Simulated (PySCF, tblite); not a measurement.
# C₄H₆N₂: protonation, part 3 of 4

tblite 0.8.0 and PySCF 2.14.0. Atoms count from 0. Earlier steps stand in the parts before.

## Step 20: Protonation: wB97X-D3(BJ)/def2-TZVP

This step combines the energies above: geometries from PBE0-D3(BJ)/def2-SVP, zero-point and thermal terms from PBE0-D3(BJ)/def2-SVP.

Job settings and geometry (Å):

```
{"job": {"kind": "pa", "geom": {"xc": "PBE0", "basis": "def2-SVP", "d3": "d3bj", "grid": 1}, "hess": 1, "level": {"xc": "wB97X", "basis": "def2-TZVP", "d3": "d3bj", "solvents": ["dichloromethane"]}}, "charge": 0, "multiplicity": 1}
C     -1.665625    -0.125508    -0.114105
N     -0.240584     0.052764    -0.019177
C      0.713422    -0.933633    -0.051990
C      1.918492    -0.283654     0.079336
N      1.723959     1.062988     0.190898
C      0.426946     1.231009     0.128964
H     -2.153999     0.856779    -0.073692
H     -1.940804    -0.610624    -1.062737
H     -2.045035    -0.736475     0.719126
H      0.453776    -1.983846    -0.163377
H      2.914725    -0.724741     0.097299
H     -0.101491     2.184087     0.184765
```

Output (the driver's rows laid out field by field):

```text
protonation site by site, wB97X-D3(BJ)/def2-TZVP // PBE0-D3(BJ)/def2-SVP

row 1
  formula                 C4H7N2
  charge                  1
  multiplicity            1
  smiles                  C[n+]1cc[nH]c1
  kept                    yes
  pieces                  1
  point_group             Cs
  atom                    4
  element                 N
  electronic              1008.33
  enthalpy                978.0
  free_energy             945.69
  solution                dichloromethane 1133.95
  share_gas               1.0
  share_solution          dichloromethane 1.0

row 2
  formula                 C4H7N2
  charge                  1
  multiplicity            1
  smiles                  C[N@H+]1C=CN=C1
  kept                    yes
  pieces                  1
  point_group             C1
  atom                    1
  element                 N
  electronic              796.28
  enthalpy                770.11
  free_energy             737.2
  solution                dichloromethane 951.15
  share_gas               2.979e-37
  share_solution          dichloromethane 9.437e-33
```

Run time: 13 min. Hardware: 1 thread of Arm Neoverse V1, shared host; peak memory 0.81 GiB.

Energy given off on adding a proton (kJ/mol, gas phase, 298 K for the thermal columns):

```
site          product  electronic  enthalpy  free energy
  N4   C[n+]1cc[nH]c1      1008.3     978.0        945.7
  N1  C[N@H+]1C=CN=C1       796.3     770.1        737.2
```

Free energies in a continuum (kJ/mol, same sign; the bare proton is left unsolvated, so these are no solution acidities or basicities): dichloromethane: N4 1134.0, N1 951.1.

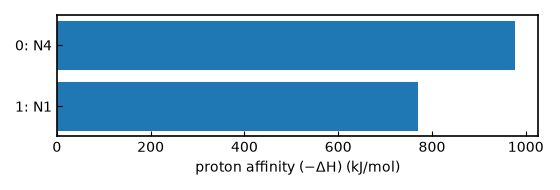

Energy given off on adding a proton, as enthalpies.

## Step 21: Single point (C4H6N2): wB97X-D3(BJ)/ma-def2-SVP

Geometry: PBE0-D3(BJ)/def2-SVP.

The job, as its differences from that of step 20:

```diff
@@ -1,2 +1,2 @@
-{"job": {"kind": "pa", "geom": {"xc": "PBE0", "basis": "def2-SVP", "d3": "d3bj", "grid": 1}, "hess": 1, "level": {"xc": "wB97X", "basis": "def2-TZVP", "d3": "d3bj", "solvents": ["dichloromethane"]}}, "charge": 0, "multiplicity": 1}
+{"job": {"kind": "sp", "xc": "wB97X", "basis": "ma-def2-SVP", "d3": "d3bj", "grid": 4}, "charge": 0, "multiplicity": 1}
 C     -1.665625    -0.125508    -0.114105
```

Log:

```text
coarse grid: 10192 points
cycle   1  E = -265.3803876541  dE =  1.332e+00  |g| = 4.369e-01  |ddm| = 4.106e+00
cycle   2  E = -265.3801764649  dE =  2.112e-04  |g| = 5.050e-01  |ddm| = 1.445e+00
cycle   3  E = -265.4345082142  dE = -5.433e-02  |g| = 4.337e-02  |ddm| = 8.360e-01
cycle   4  E = -265.4350585011  dE = -5.503e-04  |g| = 2.018e-02  |ddm| = 1.161e-01
cycle   5  E = -265.4351553973  dE = -9.690e-05  |g| = 7.064e-03  |ddm| = 3.732e-02
cycle   6  E = -265.4351688092  dE = -1.341e-05  |g| = 1.553e-03  |ddm| = 1.520e-02
cycle   7  E = -265.4351699712  dE = -1.162e-06  |g| = 6.815e-04  |ddm| = 6.399e-03
final grid: 264432 points
cycle   8  E = -265.4563210889  dE = -1.325e-05  |g| = 1.526e-03  |ddm| = 2.366e-02
cycle   9  E = -265.4563215571  dE = -4.682e-07  |g| = 9.836e-04  |ddm| = 3.896e-03
cycle  10  E = -265.4563217644  dE = -2.073e-07  |g| = 2.220e-04  |ddm| = 1.228e-03
cycle  11  E = -265.4563217767  dE = -1.232e-08  |g| = 1.382e-04  |ddm| = 5.377e-04
cycle  12  E = -265.4563217812  dE = -4.516e-09  |g| = 2.753e-05  |ddm| = 2.136e-04
converged SCF energy = -265.4563217812
```

It took 9.8 s on 1 thread of Arm Neoverse V1, shared host; peak memory 0.8 GiB.

## Step 22: Single point (C₄H₇N₂+, C[n+]1cc[nH]c1): wB97X-D3(BJ)/ma-def2-SVP

Geometry: PBE0-D3(BJ)/def2-SVP.

Job settings and geometry (Å):

```
{"job": {"kind": "sp", "xc": "wB97X", "basis": "ma-def2-SVP", "d3": "d3bj", "grid": 4}, "charge": 1, "multiplicity": 1}
C     -1.669149    -0.118512    -0.124034
N     -0.230441     0.082767    -0.011998
C      0.718570    -0.915057    -0.051510
C      1.936748    -0.318168     0.090874
N      1.693738     1.026371     0.213245
C      0.381860     1.253003     0.149438
H     -2.173951     0.853397    -0.083996
H     -1.897951    -0.606820    -1.080273
H     -2.019035    -0.744656     0.707268
H      0.453853    -1.962346    -0.177110
H      2.938458    -0.740232     0.113666
H     -0.104376     2.224687     0.217590
H      2.399502     1.748192     0.334297
```

Log:

```text
coarse grid: 10808 points
cycle   1  E = -265.7665571839  dE =  1.697e+00  |g| = 3.954e-01  |ddm| = 4.178e+00
cycle   2  E = -265.8008862051  dE = -3.433e-02  |g| = 2.756e-01  |ddm| = 8.246e-01
cycle   3  E = -265.8178280627  dE = -1.694e-02  |g| = 5.555e-02  |ddm| = 3.626e-01
cycle   4  E = -265.8184994898  dE = -6.714e-04  |g| = 2.345e-02  |ddm| = 1.083e-01
cycle   5  E = -265.8186200094  dE = -1.205e-04  |g| = 6.025e-03  |ddm| = 3.082e-02
cycle   6  E = -265.8186273399  dE = -7.330e-06  |g| = 2.077e-03  |ddm| = 7.944e-03
final grid: 280144 points
cycle   7  E = -265.8387774072  dE = -1.570e-05  |g| = 2.747e-03  |ddm| = 2.447e-02
cycle   8  E = -265.8387780080  dE = -6.008e-07  |g| = 2.474e-03  |ddm| = 6.335e-03
cycle   9  E = -265.8387793794  dE = -1.371e-06  |g| = 4.143e-04  |ddm| = 2.590e-03
cycle  10  E = -265.8387794186  dE = -3.914e-08  |g| = 1.388e-04  |ddm| = 5.348e-04
cycle  11  E = -265.8387794255  dE = -6.962e-09  |g| = 4.620e-05  |ddm| = 2.451e-04
converged SCF energy = -265.8387794255
```

Wall time 11 s (1 thread of Arm Neoverse V1, shared host).

## Step 23: Single point (C₄H₆N₂): wB97X-D3(BJ)/ma-def2-SVP in 1,4-dioxane

Geometry: PBE0-D3(BJ)/def2-SVP.

Job settings and geometry (Å):

```
{"job": {"kind": "sp", "xc": "wB97X", "basis": "ma-def2-SVP", "d3": "d3bj", "grid": 4, "solvent": "1,4-dioxane"}, "charge": 0, "multiplicity": 1}
C     -1.665625    -0.125508    -0.114105
N     -0.240584     0.052764    -0.019177
C      0.713422    -0.933633    -0.051990
C      1.918492    -0.283654     0.079336
N      1.723959     1.062988     0.190898
C      0.426946     1.231009     0.128964
H     -2.153999     0.856779    -0.073692
H     -1.940804    -0.610624    -1.062737
H     -2.045035    -0.736475     0.719126
H      0.453776    -1.983846    -0.163377
H      2.914725    -0.724741     0.097299
H     -0.101491     2.184087     0.184765
```

Log:

```text
final grid: 264432 points
cycle   1  E = -265.4620603173  dE = -4.169e-04  |g| = 2.098e-02  |ddm| = 1.842e-01
cycle   2  E = -265.4620557361  dE =  4.581e-06  |g| = 2.338e-02  |ddm| = 6.972e-02
cycle   3  E = -265.4621778122  dE = -1.221e-04  |g| = 2.085e-03  |ddm| = 2.821e-02
cycle   4  E = -265.4621798963  dE = -2.084e-06  |g| = 1.036e-03  |ddm| = 1.191e-02
cycle   5  E = -265.4621803465  dE = -4.502e-07  |g| = 2.203e-04  |ddm| = 5.158e-03
cycle   6  E = -265.4621803682  dE = -2.173e-08  |g| = 8.993e-05  |ddm| = 1.625e-03
cycle   7  E = -265.4621803712  dE = -2.957e-09  |g| = 2.254e-05  |ddm| = 5.844e-04
converged SCF energy = -265.4621803712
```

Run time: 12 s. Hardware: 1 thread of Arm Neoverse V1, shared host.

## Step 24: Single point (C₄H₇N₂+, C[n+]1cc[nH]c1): wB97X-D3(BJ)/ma-def2-SVP in 1,4-dioxane

Geometry: PBE0-D3(BJ)/def2-SVP.

Job settings and geometry (Å):

```
{"job": {"kind": "sp", "xc": "wB97X", "basis": "ma-def2-SVP", "d3": "d3bj", "grid": 4, "solvent": "1,4-dioxane"}, "charge": 1, "multiplicity": 1}
C     -1.669149    -0.118512    -0.124034
N     -0.230441     0.082767    -0.011998
C      0.718570    -0.915057    -0.051510
C      1.936748    -0.318168     0.090874
N      1.693738     1.026371     0.213245
C      0.381860     1.253003     0.149438
H     -2.173951     0.853397    -0.083996
H     -1.897951    -0.606820    -1.080273
H     -2.019035    -0.744656     0.707268
H      0.453853    -1.962346    -0.177110
H      2.938458    -0.740232     0.113666
H     -0.104376     2.224687     0.217590
H      2.399502     1.748192     0.334297
```

Log:

```text
final grid: 280144 points
cycle   1  E = -265.8894381010  dE = -1.468e-04  |g| = 7.048e-03  |ddm| = 1.022e-01
cycle   2  E = -265.8894479372  dE = -9.836e-06  |g| = 5.351e-03  |ddm| = 2.132e-02
cycle   3  E = -265.8894552209  dE = -7.284e-06  |g| = 9.011e-04  |ddm| = 6.713e-03
cycle   4  E = -265.8894556235  dE = -4.026e-07  |g| = 3.660e-04  |ddm| = 3.014e-03
cycle   5  E = -265.8894556676  dE = -4.413e-08  |g| = 1.503e-04  |ddm| = 6.320e-04
cycle   6  E = -265.8894556765  dE = -8.851e-09  |g| = 3.936e-05  |ddm| = 2.664e-04
converged SCF energy = -265.8894556765
```

Wall time 12 s (1 thread of Arm Neoverse V1, shared host).

## Step 25: Single point (C4H7N2+, C[N@H+]1C=CN=C1): wB97X-D3(BJ)/ma-def2-SVP

Geometry: PBE0-D3(BJ)/def2-SVP.

Job settings and geometry (Å):

```
{"job": {"kind": "sp", "xc": "wB97X", "basis": "ma-def2-SVP", "d3": "d3bj", "grid": 4}, "charge": 1, "multiplicity": 1}
C     -1.584367    -0.110473    -0.224570
N     -0.288252     0.043697     0.517560
C      0.709782    -0.991292     0.253389
C      1.814053    -0.364126    -0.172799
N      1.634649     1.034367    -0.213411
C      0.462136     1.285665     0.171617
H     -2.236842     0.734332     0.028537
H     -1.362136    -0.121783    -1.298500
H     -2.051001    -1.054484     0.080999
H      0.463181    -2.039323     0.414533
H      2.764037    -0.808757    -0.469550
H     -0.038433     2.252872     0.272196
H     -0.491684     0.070422     1.531685
```

Log:

```text
coarse grid: 10808 points
cycle   1  E = -265.6149528842  dE =  1.549e+00  |g| = 6.379e-01  |ddm| = 4.033e+00
cycle   2  E = -265.6159262629  dE = -9.734e-04  |g| = 7.408e-01  |ddm| = 1.867e+00
cycle   3  E = -265.7290397848  dE = -1.131e-01  |g| = 7.635e-02  |ddm| = 9.972e-01
cycle   4  E = -265.7303873202  dE = -1.348e-03  |g| = 3.954e-02  |ddm| = 1.511e-01
cycle   5  E = -265.7307605271  dE = -3.732e-04  |g| = 9.129e-03  |ddm| = 8.085e-02
cycle   6  E = -265.7307886373  dE = -2.811e-05  |g| = 3.401e-03  |ddm| = 1.861e-02
cycle   7  E = -265.7307931650  dE = -4.528e-06  |g| = 9.350e-04  |ddm| = 1.184e-02
final grid: 280144 points
cycle   8  E = -265.7521761352  dE = -1.541e-05  |g| = 1.735e-03  |ddm| = 1.966e-02
cycle   9  E = -265.7521767603  dE = -6.252e-07  |g| = 9.629e-04  |ddm| = 3.897e-03
cycle  10  E = -265.7521769699  dE = -2.096e-07  |g| = 2.188e-04  |ddm| = 1.115e-03
cycle  11  E = -265.7521769808  dE = -1.084e-08  |g| = 1.245e-04  |ddm| = 4.425e-04
cycle  12  E = -265.7521769845  dE = -3.748e-09  |g| = 2.672e-05  |ddm| = 1.690e-04
converged SCF energy = -265.7521769845
```

It took 11 s on 1 thread of Arm Neoverse V1, shared host.

## Step 26: Single point (C₄H₇N₂+, C[N@H+]1C=CN=C1): wB97X-D3(BJ)/ma-def2-SVP in 1,4-dioxane

Geometry: PBE0-D3(BJ)/def2-SVP.

The job, as its differences from that of step 25:

```diff
@@ -1,2 +1,2 @@
-{"job": {"kind": "sp", "xc": "wB97X", "basis": "ma-def2-SVP", "d3": "d3bj", "grid": 4}, "charge": 1, "multiplicity": 1}
+{"job": {"kind": "sp", "xc": "wB97X", "basis": "ma-def2-SVP", "d3": "d3bj", "grid": 4, "solvent": "1,4-dioxane"}, "charge": 1, "multiplicity": 1}
 C     -1.584367    -0.110473    -0.224570
```

Log:

```text
final grid: 280144 points
cycle   1  E = -265.8078868214  dE = -4.951e-04  |g| = 2.688e-02  |ddm| = 2.179e-01
cycle   2  E = -265.8078529843  dE =  3.384e-05  |g| = 3.068e-02  |ddm| = 7.686e-02
cycle   3  E = -265.8080608507  dE = -2.079e-04  |g| = 1.886e-03  |ddm| = 3.598e-02
cycle   4  E = -265.8080624994  dE = -1.649e-06  |g| = 8.097e-04  |ddm| = 8.410e-03
cycle   5  E = -265.8080627426  dE = -2.432e-07  |g| = 2.955e-04  |ddm| = 2.622e-03
cycle   6  E = -265.8080627700  dE = -2.739e-08  |g| = 5.766e-05  |ddm| = 7.201e-04
cycle   7  E = -265.8080627716  dE = -1.571e-09  |g| = 2.440e-05  |ddm| = 2.155e-04
converged SCF energy = -265.8080627716
```

It took 13 s on 1 thread of Arm Neoverse V1, shared host.

## Step 27: Protonation: wB97X-D3(BJ)/ma-def2-SVP

This step combines the energies above: geometries from PBE0-D3(BJ)/def2-SVP, zero-point and thermal terms from PBE0-D3(BJ)/def2-SVP.

Job settings and geometry (Å):

```
{"job": {"kind": "pa", "geom": {"xc": "PBE0", "basis": "def2-SVP", "d3": "d3bj", "grid": 1}, "hess": 1, "level": {"xc": "wB97X", "basis": "ma-def2-SVP", "d3": "d3bj", "grid": 4, "solvents": ["1,4-dioxane"]}}, "charge": 0, "multiplicity": 1}
C     -1.665625    -0.125508    -0.114105
N     -0.240584     0.052764    -0.019177
C      0.713422    -0.933633    -0.051990
C      1.918492    -0.283654     0.079336
N      1.723959     1.062988     0.190898
C      0.426946     1.231009     0.128964
H     -2.153999     0.856779    -0.073692
H     -1.940804    -0.610624    -1.062737
H     -2.045035    -0.736475     0.719126
H      0.453776    -1.983846    -0.163377
H      2.914725    -0.724741     0.097299
H     -0.101491     2.184087     0.184765
```

Output (the driver's rows laid out field by field):

```text
protonation site by site, wB97X-D3(BJ)/ma-def2-SVP // PBE0-D3(BJ)/def2-SVP

row 1
  formula                 C4H7N2
  charge                  1
  multiplicity            1
  smiles                  C[n+]1cc[nH]c1
  kept                    yes
  pieces                  1
  point_group             Cs
  atom                    4
  element                 N
  electronic              1004.14
  enthalpy                973.81
  free_energy             941.51
  solution                1,4-dioxane 1059.18
  share_gas               1.0
  share_solution          1,4-dioxane 1.0

row 2
  formula                 C4H7N2
  charge                  1
  multiplicity            1
  smiles                  C[N@H+]1C=CN=C1
  kept                    yes
  pieces                  1
  point_group             C1
  atom                    1
  element                 N
  electronic              776.77
  enthalpy                750.6
  free_energy             717.69
  solution                1,4-dioxane 849.04
  share_gas               6.144e-40
  share_solution          1,4-dioxane 1.531e-37
```

It took 69 s on 1 thread of Arm Neoverse V1, shared host.

Energy given off on adding a proton (kJ/mol, gas phase, 298 K for the thermal columns):

```
site          product  electronic  enthalpy  free energy
  N4   C[n+]1cc[nH]c1      1004.1     973.8        941.5
  N1  C[N@H+]1C=CN=C1       776.8     750.6        717.7
```

Free energies in a continuum (kJ/mol, same sign; the bare proton is left unsolvated, so these are no solution acidities or basicities): 1,4-dioxane: N4 1059.2, N1 849.0.

## Step 28: Single point (C4H6N2): HF/def2-TZVP

Geometry: PBE0-D3(BJ)/def2-SVP.

The job, as its differences from that of step 27:

```diff
@@ -1,2 +1,2 @@
-{"job": {"kind": "pa", "geom": {"xc": "PBE0", "basis": "def2-SVP", "d3": "d3bj", "grid": 1}, "hess": 1, "level": {"xc": "wB97X", "basis": "ma-def2-SVP", "d3": "d3bj", "grid": 4, "solvents": ["1,4-dioxane"]}}, "charge": 0, "multiplicity": 1}
+{"job": {"kind": "sp", "xc": "HF", "basis": "def2-TZVP", "grid": 2, "scf": {"conv": 1e-06}}, "charge": 0, "multiplicity": 1}
 C     -1.665625    -0.125508    -0.114105
```

Log:

```text
final grid: 99048 points
cycle   1  E = -263.8456980054  dE =  1.772e+00  |g| = 5.521e-01  |ddm| = 2.575e+00
cycle   2  E = -263.9151264499  dE = -6.943e-02  |g| = 3.465e-01  |ddm| = 5.735e-01
cycle   3  E = -263.9399989452  dE = -2.487e-02  |g| = 9.255e-02  |ddm| = 2.398e-01
cycle   4  E = -263.9426060142  dE = -2.607e-03  |g| = 2.214e-02  |ddm| = 9.735e-02
cycle   5  E = -263.9427592122  dE = -1.532e-04  |g| = 5.668e-03  |ddm| = 2.428e-02
cycle   6  E = -263.9427791226  dE = -1.991e-05  |g| = 2.780e-03  |ddm| = 1.000e-02
cycle   7  E = -263.9427837853  dE = -4.663e-06  |g| = 1.167e-03  |ddm| = 4.464e-03
cycle   8  E = -263.9427847158  dE = -9.305e-07  |g| = 3.326e-04  |ddm| = 2.021e-03
converged SCF energy = -263.9427847158
```

Run time: 2.7 s. Hardware: 1 thread of Arm Neoverse V1, shared host.

## Step 29: Single point (C4H7N2+, C[n+]1cc[nH]c1): HF/def2-TZVP

Geometry: PBE0-D3(BJ)/def2-SVP.

Job settings and geometry (Å):

```
{"job": {"kind": "sp", "xc": "HF", "basis": "def2-TZVP", "grid": 2, "scf": {"conv": 1e-06}}, "charge": 1, "multiplicity": 1}
C     -1.669149    -0.118512    -0.124034
N     -0.230441     0.082767    -0.011998
C      0.718570    -0.915057    -0.051510
C      1.936748    -0.318168     0.090874
N      1.693738     1.026371     0.213245
C      0.381860     1.253003     0.149438
H     -2.173951     0.853397    -0.083996
H     -1.897951    -0.606820    -1.080273
H     -2.019035    -0.744656     0.707268
H      0.453853    -1.962346    -0.177110
H      2.938458    -0.740232     0.113666
H     -0.104376     2.224687     0.217590
H      2.399502     1.748192     0.334297
```

Log:

```text
final grid: 104424 points
cycle   1  E = -264.2130851905  dE =  2.172e+00  |g| = 5.951e-01  |ddm| = 2.576e+00
cycle   2  E = -264.3137078483  dE = -1.006e-01  |g| = 2.717e-01  |ddm| = 5.986e-01
cycle   3  E = -264.3295507149  dE = -1.584e-02  |g| = 7.355e-02  |ddm| = 1.820e-01
cycle   4  E = -264.3311051256  dE = -1.554e-03  |g| = 2.101e-02  |ddm| = 7.710e-02
cycle   5  E = -264.3312152407  dE = -1.101e-04  |g| = 5.646e-03  |ddm| = 1.601e-02
cycle   6  E = -264.3312274638  dE = -1.222e-05  |g| = 2.295e-03  |ddm| = 5.619e-03
cycle   7  E = -264.3312309968  dE = -3.533e-06  |g| = 1.058e-03  |ddm| = 2.978e-03
cycle   8  E = -264.3312320661  dE = -1.069e-06  |g| = 4.004e-04  |ddm| = 1.906e-03
cycle   9  E = -264.3312322467  dE = -1.806e-07  |g| = 1.042e-04  |ddm| = 9.747e-04
converged SCF energy = -264.3312322467
```

Run time: 3.1 s. Hardware: 1 thread of Arm Neoverse V1, shared host.

## Step 30: Single point (C4H6N2): HF/def2-TZVP in dichloromethane

Geometry: PBE0-D3(BJ)/def2-SVP.

Job settings and geometry (Å):

```
{"job": {"kind": "sp", "xc": "HF", "basis": "def2-TZVP", "grid": 2, "solvent": "dichloromethane", "scf": {"conv": 1e-06}}, "charge": 0, "multiplicity": 1}
C     -1.665625    -0.125508    -0.114105
N     -0.240584     0.052764    -0.019177
C      0.713422    -0.933633    -0.051990
C      1.918492    -0.283654     0.079336
N      1.723959     1.062988     0.190898
C      0.426946     1.231009     0.128964
H     -2.153999     0.856779    -0.073692
H     -1.940804    -0.610624    -1.062737
H     -2.045035    -0.736475     0.719126
H      0.453776    -1.983846    -0.163377
H      2.914725    -0.724741     0.097299
H     -0.101491     2.184087     0.184765
```

Log:

```text
final grid: 99048 points
cycle   1  E = -263.8647860390  dE =  1.754e+00  |g| = 5.276e-01  |ddm| = 2.575e+00
cycle   2  E = -263.9352746772  dE = -7.049e-02  |g| = 2.888e-01  |ddm| = 5.231e-01
cycle   3  E = -263.9523902928  dE = -1.712e-02  |g| = 8.514e-02  |ddm| = 2.026e-01
cycle   4  E = -263.9545788564  dE = -2.189e-03  |g| = 2.029e-02  |ddm| = 1.113e-01
cycle   5  E = -263.9547018381  dE = -1.230e-04  |g| = 4.666e-03  |ddm| = 2.298e-02
cycle   6  E = -263.9547168654  dE = -1.503e-05  |g| = 2.155e-03  |ddm| = 1.117e-02
cycle   7  E = -263.9547198260  dE = -2.961e-06  |g| = 8.741e-04  |ddm| = 3.797e-03
cycle   8  E = -263.9547204262  dE = -6.002e-07  |g| = 2.771e-04  |ddm| = 1.613e-03
converged SCF energy = -263.9547204262
```

Wall time 3.2 s (1 thread of Arm Neoverse V1, shared host).

## Step 31: Single point (C₄H₇N₂+, C[n+]1cc[nH]c1): HF/def2-TZVP in dichloromethane

Geometry: PBE0-D3(BJ)/def2-SVP.

Job settings and geometry (Å):

```
{"job": {"kind": "sp", "xc": "HF", "basis": "def2-TZVP", "grid": 2, "solvent": "dichloromethane", "scf": {"conv": 1e-06}}, "charge": 1, "multiplicity": 1}
C     -1.669149    -0.118512    -0.124034
N     -0.230441     0.082767    -0.011998
C      0.718570    -0.915057    -0.051510
C      1.936748    -0.318168     0.090874
N      1.693738     1.026371     0.213245
C      0.381860     1.253003     0.149438
H     -2.173951     0.853397    -0.083996
H     -1.897951    -0.606820    -1.080273
H     -2.019035    -0.744656     0.707268
H      0.453853    -1.962346    -0.177110
H      2.938458    -0.740232     0.113666
H     -0.104376     2.224687     0.217590
H      2.399502     1.748192     0.334297
```

Log:

```text
final grid: 104424 points
cycle   1  E = -264.3011879079  dE =  2.084e+00  |g| = 5.831e-01  |ddm| = 2.575e+00
cycle   2  E = -264.3996027505  dE = -9.841e-02  |g| = 2.519e-01  |ddm| = 5.584e-01
cycle   3  E = -264.4131257676  dE = -1.352e-02  |g| = 6.799e-02  |ddm| = 1.742e-01
cycle   4  E = -264.4145052906  dE = -1.380e-03  |g| = 1.979e-02  |ddm| = 7.257e-02
cycle   5  E = -264.4146028025  dE = -9.751e-05  |g| = 4.825e-03  |ddm| = 1.512e-02
cycle   6  E = -264.4146154394  dE = -1.264e-05  |g| = 2.308e-03  |ddm| = 6.000e-03
cycle   7  E = -264.4146194767  dE = -4.037e-06  |g| = 1.082e-03  |ddm| = 3.332e-03
cycle   8  E = -264.4146206861  dE = -1.209e-06  |g| = 3.546e-04  |ddm| = 2.184e-03
cycle   9  E = -264.4146208467  dE = -1.606e-07  |g| = 9.952e-05  |ddm| = 9.299e-04
converged SCF energy = -264.4146208467
```

It took 3.8 s on 1 thread of Arm Neoverse V1, shared host.

(Part 3 of 4 ends here.)
